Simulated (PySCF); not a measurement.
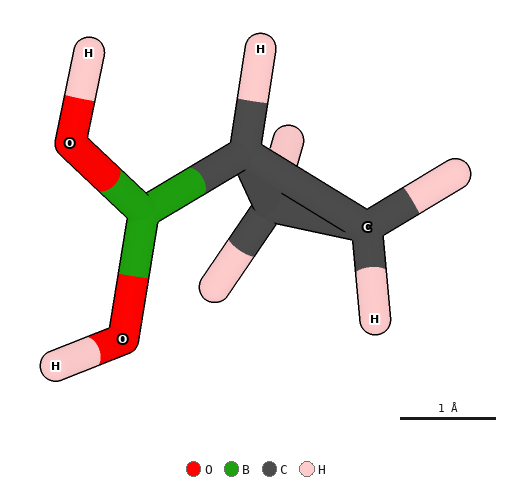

Figure 1. The starting structure (stick view, seen at a tilt). Bond lengths as drawn: B–C 1.54 Å, B–O 1.35 to 1.37 Å, C–C 1.49 to 1.55 Å, C–H 1.06 to 1.10 Å and H–O 0.97 to 0.99 Å.

Geometry relaxation of C3H7BO2

The run: geometry relaxation of C3H7BO2 (cyclopropylboronic acid), SMILES OB(O)C1CC1. Method and program: PBE0-D3(BJ)/def2-SVP geometry optimisation, gas phase (PySCF 2.14.0).

It belongs to a series of runs on one base structure; here: H on C replaced by B(OH)2.

**The program's output**
```
step   0  E = -293.37521521  max force = 0.031157
step   1  E = -293.37742491  max force = 0.007239
step   2  E = -293.37865236  max force = 0.001818
step   3  E = -293.37885329  max force = 0.001399
step   4  E = -293.37885995  max force = 0.000814
step   5  E = -293.37887516  max force = 0.000268
step   6  E = -293.37888354  max force = 0.000293
optimisation converged
```

**Trajectory as extended XYZ (Å, eV, eV/Å), 7 frames, from step=0 to step=6**
```
13
Properties=species:S:1:pos:R:3:forces:R:3 step=0 energy=-7983.14623
O     2.2661    0.9400   -0.3185   -0.0633   0.4869   0.2358
B     1.1527    0.1366   -0.3910    0.5837   0.4343   0.1784
O     1.2469   -0.9804   -1.1449    1.0086  -0.5745  -0.7595
C    -0.1604    0.4411    0.3567   -1.4944   0.0012   0.3644
C    -1.5158    0.0508   -0.2835    0.5866   0.6734   1.6021
C    -1.0291   -0.6938    0.9070    0.1483   0.8455  -0.5217
H     2.1602    1.7505    0.2100   -0.0697  -0.6474  -0.3312
H     2.1383   -1.0727   -1.5595   -1.0713   0.1774   0.5260
H    -0.2285    1.3536    0.9739    0.1504  -0.1533  -0.2168
H    -1.4757   -0.4320   -1.2243    0.0550  -0.6290  -1.1942
H    -2.3551    0.7305   -0.1430   -0.0519   0.1784  -0.0466
H    -1.5108   -0.5528    1.8665   -0.1937   0.1762   0.2978
H    -0.6830   -1.6883    0.7402    0.4117  -0.9690  -0.1345
13
Properties=species:S:1:pos:R:3:forces:R:3 step=1 energy=-7983.20636
O     2.1562    1.0866   -0.5373    0.0949  -0.0250  -0.0577
B     1.1316    0.1890   -0.4547   -0.2742  -0.0628  -0.0474
O     1.1882   -0.9248   -1.2401   -0.3538   0.0622   0.1178
C    -0.1387    0.4144    0.4324    0.0109  -0.0987  -0.0439
C    -1.4806   -0.0317   -0.1335    0.0786  -0.0055  -0.2251
C    -0.8941   -0.7609    1.0155    0.0045  -0.1538   0.0449
H     2.0281    1.8373    0.0450   -0.0069   0.1229   0.0467
H     1.8508   -0.8464   -1.9263    0.3723  -0.0556  -0.0675
H    -0.1833    1.3260    1.0378    0.0242   0.0350   0.0294
H    -1.4595   -0.5266   -1.1149   -0.0092   0.1017   0.1858
H    -2.3461    0.6156    0.0304    0.0025   0.0104   0.0370
H    -1.3460   -0.6328    2.0044    0.0199   0.0140  -0.0428
H    -0.4991   -1.7646    0.8285    0.0363   0.0551   0.0228
13
Properties=species:S:1:pos:R:3:forces:R:3 step=2 energy=-7983.23976
O     2.1439    1.0878   -0.5512    0.0194   0.0603  -0.0066
B     1.1052    0.2017   -0.4758    0.0111  -0.0580   0.0084
O     1.1781   -0.9263   -1.2383   -0.0816   0.0600  -0.0570
C    -0.1527    0.4248    0.4206   -0.0306   0.0045  -0.0390
C    -1.5014   -0.0134   -0.1246    0.0466  -0.0142  -0.0662
C    -0.8831   -0.7716    0.9911   -0.0347  -0.0490   0.0515
H     2.0168    1.8538    0.0151    0.0018  -0.0071  -0.0188
H     1.9426   -0.9137   -1.8244    0.0359  -0.0144   0.0935
H    -0.1874    1.3257    1.0451    0.0371  -0.0131   0.0023
H    -1.5014   -0.4799   -1.1138   -0.0245   0.0156   0.0064
H    -2.3653    0.6256    0.0785    0.0050  -0.0159   0.0338
H    -1.3125   -0.6705    1.9916   -0.0042   0.0110  -0.0002
H    -0.4755   -1.7628    0.7734    0.0185   0.0203  -0.0081
13
Properties=species:S:1:pos:R:3:forces:R:3 step=3 energy=-7983.24523
O     2.1381    1.0992   -0.5583   -0.0121  -0.0281  -0.0181
B     1.0989    0.2105   -0.4871   -0.0004   0.0143   0.0287
O     1.1718   -0.9184   -1.2452    0.0456   0.0047  -0.0138
C    -0.1578    0.4263    0.4097   -0.0719   0.0401   0.0050
C    -1.5123   -0.0089   -0.1215    0.0544  -0.0194  -0.0100
C    -0.8778   -0.7792    0.9776   -0.0105  -0.0019   0.0356
H     2.0067    1.8686    0.0018   -0.0034  -0.0089   0.0014
H     1.9877   -0.9445   -1.7562    0.0005  -0.0027  -0.0130
H    -0.1830    1.3192    1.0453    0.0096   0.0044   0.0063
H    -1.5302   -0.4615   -1.1158   -0.0171  -0.0037  -0.0242
H    -2.3748    0.6224    0.1084    0.0013  -0.0006   0.0134
H    -1.2952   -0.6885    1.9841   -0.0030   0.0022   0.0003
H    -0.4646   -1.7639    0.7446    0.0070  -0.0004  -0.0116
13
Properties=species:S:1:pos:R:3:forces:R:3 step=4 energy=-7983.24541
O     2.1376    1.0977   -0.5602   -0.0136   0.0382   0.0335
B     1.0969    0.2120   -0.4852    0.0419  -0.0188  -0.0326
O     1.1802   -0.9138   -1.2472   -0.0352  -0.0376   0.0104
C    -0.1624    0.4274    0.4102   -0.0178   0.0180  -0.0152
C    -1.5142   -0.0127   -0.1219    0.0306  -0.0163  -0.0127
C    -0.8787   -0.7802    0.9786   -0.0037  -0.0067   0.0209
H     2.0092    1.8670    0.0005    0.0050   0.0107   0.0050
H     1.9978   -0.9337   -1.7559   -0.0067   0.0112   0.0020
H    -0.1892    1.3205    1.0459    0.0079   0.0004  -0.0044
H    -1.5321   -0.4653   -1.1168   -0.0108   0.0014  -0.0057
H    -2.3785    0.6158    0.1090    0.0003  -0.0006   0.0063
H    -1.2975   -0.6901    1.9847   -0.0027  -0.0007  -0.0033
H    -0.4617   -1.7635    0.7457    0.0048   0.0007  -0.0043
13
Properties=species:S:1:pos:R:3:forces:R:3 step=5 energy=-7983.24582
O     2.1352    1.1035   -0.5548    0.0020   0.0071   0.0063
B     1.0978    0.2137   -0.4842    0.0043  -0.0032  -0.0033
O     1.1802   -0.9135   -1.2450   -0.0062   0.0042   0.0057
C    -0.1633    0.4286    0.4090   -0.0030   0.0003  -0.0138
C    -1.5123   -0.0166   -0.1246    0.0101  -0.0105  -0.0107
C    -0.8762   -0.7810    0.9780   -0.0037  -0.0063   0.0125
H     2.0037    1.8705    0.0084   -0.0014   0.0031   0.0001
H     1.9946   -0.9316   -1.7590   -0.0014   0.0041   0.0050
H    -0.1924    1.3223    1.0438    0.0040  -0.0014  -0.0069
H    -1.5289   -0.4699   -1.1195   -0.0049   0.0043   0.0050
H    -2.3785    0.6096    0.1057   -0.0005  -0.0031   0.0032
H    -1.2970   -0.6913    1.9833   -0.0035  -0.0020  -0.0035
H    -0.4555   -1.7630    0.7460    0.0044   0.0034   0.0003
13
Properties=species:S:1:pos:R:3:forces:R:3 step=6 energy=-7983.24605
O     2.1322    1.1127   -0.5482    0.0055  -0.0061  -0.0025
B     1.0982    0.2185   -0.4832   -0.0133   0.0020   0.0058
O     1.1858   -0.9085   -1.2435    0.0076   0.0151   0.0014
C    -0.1667    0.4289    0.4057    0.0035  -0.0071  -0.0004
C    -1.5126   -0.0240   -0.1276   -0.0041  -0.0032  -0.0027
C    -0.8735   -0.7843    0.9762    0.0030   0.0005  -0.0024
H     1.9960    1.8778    0.0166   -0.0041   0.0012  -0.0021
H     2.0013   -0.9238   -1.7556    0.0027  -0.0003   0.0021
H    -0.1994    1.3230    1.0395   -0.0037   0.0025  -0.0034
H    -1.5291   -0.4771   -1.1225    0.0019   0.0001   0.0044
H    -2.3818    0.5977    0.1042   -0.0001  -0.0031  -0.0023
H    -1.2965   -0.6959    1.9806   -0.0006  -0.0025  -0.0003
H    -0.4464   -1.7637    0.7451    0.0018   0.0008   0.0023
```

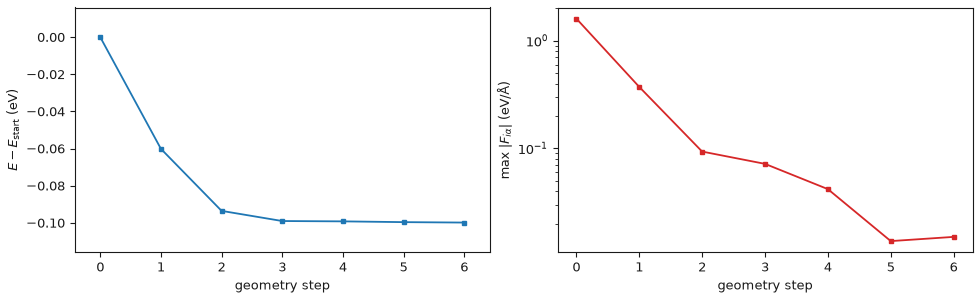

Figure 2. Progress of the relaxation, step by step (steps are counted from 0).

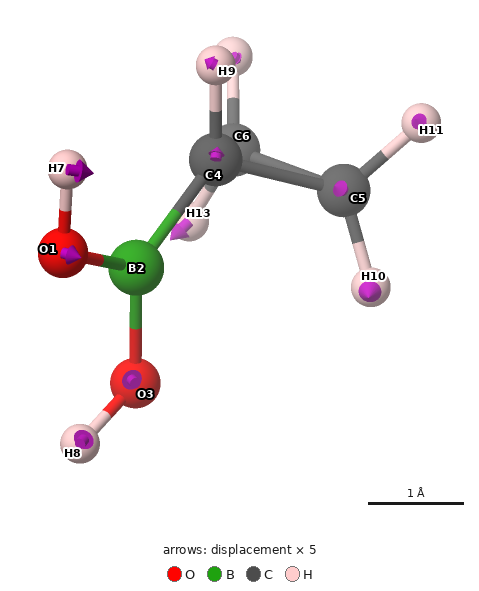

Figure 3. The starting structure with the displacements as pink arrows, magnified 5 times (ball-and-stick view, seen at a tilt). The two geometries are laid on each other by the best rigid fit. The largest move after the best rigid fit is that of H7, 0.060 Å. By element the largest moves are H 0.060 Å, O 0.050 Å, C 0.033 Å, B 0.015 Å. Distances before and after: C5–H10 1.058 → 1.093 Å, C4–C5 1.549 → 1.517 Å, C6–H13 1.066 → 1.093 Å, O3–H8 0.987 → 0.963 Å. Among the angles that change: C6–C4–H9 112.1° → 114.9°, B2–O1–H7 115.3° → 112.7°, C5–C4–H9 112.7° → 114.8°. The energy falls by 0.100 eV in 6 geometry steps. Largest force component: 1.6 eV/Å at the start, 0.015 eV/Å at the end. (Atoms are counted from 1 in the order of the input.)

This output came from the following input.

**The input**
```
{"job": {"xc": "PBE0", "basis": "def2-SVP", "d3": "d3bj", "grid": 1, "shake": 0.01, "kind": "geom"}, "charge": 0, "multiplicity": 1}
O      2.266130     0.939960    -0.318460
B      1.152710     0.136640    -0.390980
O      1.246900    -0.980420    -1.144950
C     -0.160410     0.441060     0.356690
C     -1.515810     0.050790    -0.283520
C     -1.029110    -0.693760     0.906980
H      2.160160     1.750510     0.210000
H      2.138320    -1.072700    -1.559470
H     -0.228520     1.353600     0.973860
H     -1.475700    -0.431990    -1.224280
H     -2.355120     0.730490    -0.142960
H     -1.510800    -0.552800     1.866540
H     -0.682960    -1.688270     0.740230
```

The first line tells a small driver script what to run in PySCF; the rest is the geometry in Å.

Run as:
```bash
OMP_NUM_THREADS=1 python <driver script> task.json out
```

**Results in brief**

- outcome: converged
- total energy: −293.378884 hartree
- dipole moment: 1.37 D
- point group: C1
- hardware: 1 CPU thread, shared host
- wall time: 58 s
- peak memory: 0.52 GiB

Hardware: one thread of Arm Neoverse N1. The machine was shared with other jobs.
